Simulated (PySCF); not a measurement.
NMR shielding calculation of C2H5F3GeO

C2H5F3GeO, computed with GIAO HCTH407/pcSseg-1 NMR shielding, non-relativistic, gas phase (PySCF 2.14.0).

The run did not end well. The geometry comes from this level: GFN2-xTB.

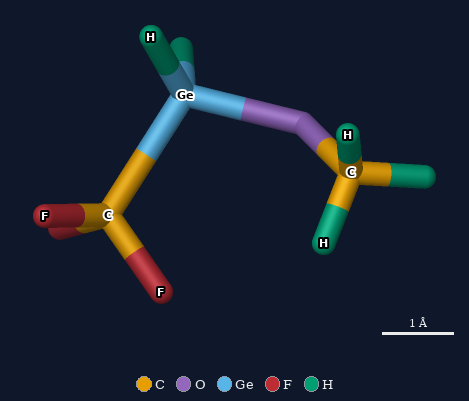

Fig. 1: The structure (stick view, seen at a tilt). Sticks mark near contacts. Bond lengths as drawn: C–F 1.34 to 1.35 Å, C–Ge 2.04 Å, C–H 1.09 Å, C–O 1.42 Å, Ge–H 1.49 to 1.51 Å and Ge–O 1.73 Å.

## Input file
```
{"job": {"kind": "nmr", "xc": "HCTH407", "basis": "pcSseg-1", "pop": false, "scf": {"max_cycle": 2, "conv": 0.1}}, "charge": 0, "multiplicity": 1}
C      1.971447    -0.294607     0.071319
O      1.052555     0.701670    -0.356924
Ge    -0.517713     1.085837     0.268602
C     -1.711376    -0.553824     0.080317
F     -2.234497    -0.934445     1.259730
F     -1.049280    -1.623479    -0.398349
F     -2.744273    -0.342466    -0.751433
H      2.287000    -0.125025     1.102756
H      1.544220    -1.295062    -0.014519
H      2.838199    -0.218750    -0.585131
H     -0.933500     2.161486    -0.676903
H     -0.501585     1.437979     1.739227
```

The first line tells a small driver script what to run in PySCF; the rest is the geometry in Å.

Hardware: 1 CPU thread, shared host.

Command:
```bash
OMP_NUM_THREADS=1 python <driver script> task.json out
```

## Log
```
final grid: 108336 points
cycle   1  E = -2531.4756720223  dE =  2.636e-01  |g| = 1.411e+00  |ddm| = 3.154e+00
cycle   2  E = -2529.5278105675  dE =  1.948e+00  |g| = 3.379e+00  |ddm| = 4.104e+00
SCF not converged, last energy = -2529.5278105675
```

## What the run reported

| quantity | value |
| --- | --- |
| outcome | not converged |
| total energy | −2529.527811 hartree |
| HOMO | −2.67 eV |
| LUMO | −1.43 eV |
| dipole moment | 14.67 D |
| wall time | 8 s |
| peak memory | 0.59 GiB |

Some settings of this run were drawn to be unusual or wrong. The run did not converge. At least one of its steps failed, so the values that rest on that step are not results. Spin–orbit coupling is left out, which matters for the heavy atoms.

Hardware: one thread of Arm Neoverse N1. The machine was shared with other jobs.
